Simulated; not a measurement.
# States layer by layer in Na/Cu(111)

The density of states of Na/Cu(111), projected onto the atoms of each layer (PBE, 6 × 6 k-points in the plane). Symbols along the top name the layers, the dashed line is the Fermi level. The brightest or darkest 1 % of values share one colour.

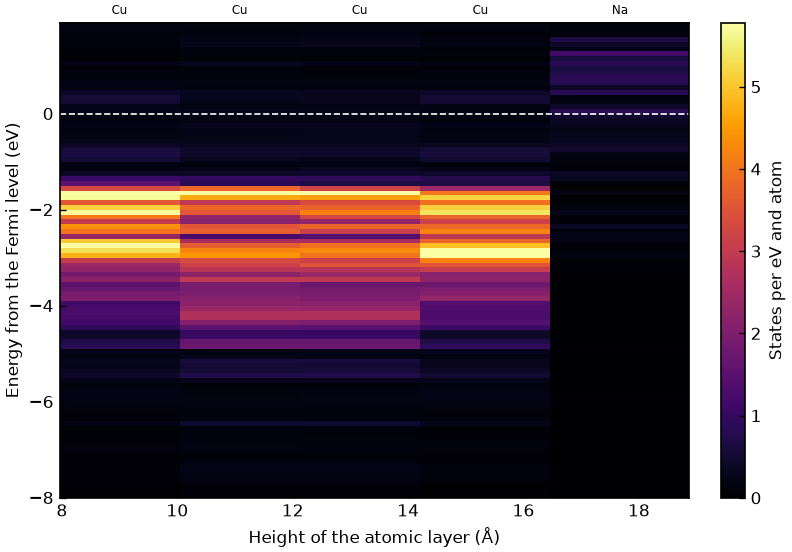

Within 1 eV of the Fermi level the Na layer at 17.7 Å (one atom a cell, where full layers have four) has the most states, 0.45 per eV and atom, and the Cu layers at 11.1 and 13.2 Å the fewest, 0.25. There is one Na atom to 22.6 Å² of surface. Na sits on the upper face alone, in fcc hollows; whether it would rather sit elsewhere isn't told here. The lower face is bare. Only some of the empty bands were computed, so the map stops below the last of them and may lack states near its top.

Run time: 2.7 min on 4 threads of Arm Neoverse V1, shared host (relaxation of atoms and DOS, PBE, NaCu16, 17 atoms, k-mesh 6×6×1, cutoff 420 eV).
